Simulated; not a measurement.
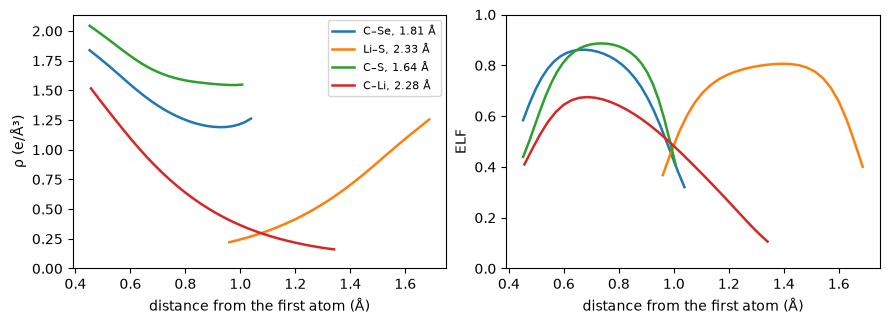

*CLiSSe (doublet). Total electron density and ELF along straight lines between neighbouring atoms. The curves leave out the atomic cores.*

Geometry: B3LYP/6-31G*.

Computed with an electronic-structure code, isolated molecule in a Gaussian basis; Kohn-Sham density functional theory, functional PBE0.

Input

```
crystal:
  periodic: [false, false, false]
  atoms:
    - symbol: C
      position_ang: [-0.585501, 0.689261, 0.988929]
    - symbol: Li
      position_ang: [0.645057, -0.695623, -0.344296]
    - symbol: S
      position_ang: [-0.682900, -0.848569, 1.560122]
    - symbol: Se
      position_ang: [0.157144, 1.672410, -0.332005]
basis:
  gaussian:
    orbitals: def2-TZVPD
magnetization:
  spin_polarized: true
  initial_magnetization: 1
hamiltonian:
  xc: pbe0
output:
  forces: true
  orbitals: {seedname: orbitals}
```

Run with:

```sh
dft run input.yaml --threads 1 --pin off --max-ram 2610MiB --events-out events.jsonl --progress --plain --runs-dir runs
```

Question: Compare the contacts.

Answer: C–Se (1.81 Å): the density is about 1.2 e/Å³ at the midpoint; the ELF peaks at about 0.85 between the atoms; localised, covalent bonding.
Li–S (2.33 Å): ρ is about 0.38 e/Å³ halfway; the ELF peaks at about 0.80 in the valence shell of S, 0.9 Å from its nucleus, and falls to about 0.05 next to Li: a closed-shell, largely ionic contact.
C–S (1.64 Å): ρ at the midpoint is about 1.6 e/Å³; the ELF peaks at about 0.90 between the atoms, as expected for a covalent bond.
C–Li (2.28 Å): ρ at the midpoint is about 0.25 e/Å³; the ELF peaks at about 0.70 in the valence shell of C, 0.7 Å from its nucleus, and is about 0.35 at the midpoint.

Timing: the run behind this (4 atoms in its input) took 28 s of wall time on one thread of Intel Xeon at 2.5 GHz (Skylake/Cascade Lake). The host was shared with other jobs. The program was a development build.
